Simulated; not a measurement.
# Band gap in an electric field: 2H-MoS₂ under 2H-WS2, AA'

Runs of 2H-MoS₂ under 2H-WS2, AA', by PBE; each point is a run of its own. Spin–orbit coupling is left out.

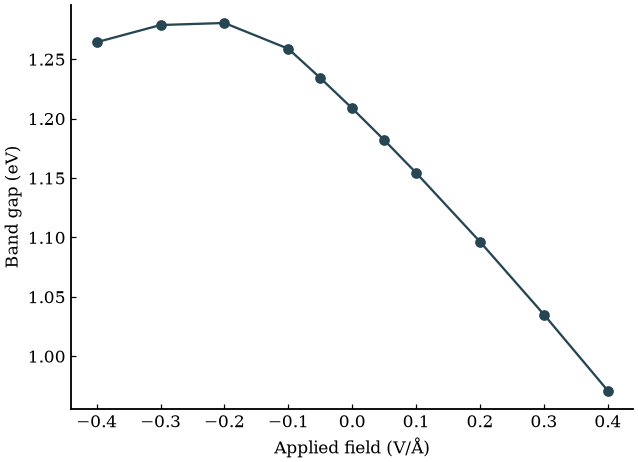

Without a field the gap is 1.21 eV; at 0.4 V/Å it is 0.97 eV.

```
Applied field (V/Å)  Band gap (eV)
               −0.4           1.26
               −0.3           1.28
               −0.2           1.28
               −0.1           1.26
              −0.05           1.23
                  0           1.21
               0.05           1.18
                0.1           1.15
                0.2           1.10
                0.3           1.04
                0.4          0.971
```

Unless a measurement is named, the values are calculated.

Wall times in the study that this comes from, which may hold more runs than are used here (PBE-D3(BJ), MoWS4, 6 atoms, k-mesh 18×18×1, cutoff 420 eV), all on 2 threads of AMD EPYC (Zen 3), shared host:

| run | runs | wall time |
| --- | --- | --- |
| SCF, bands and DOS | 1 | 50 s |
| SCF and bands | 10 | 47 to 54 s each |
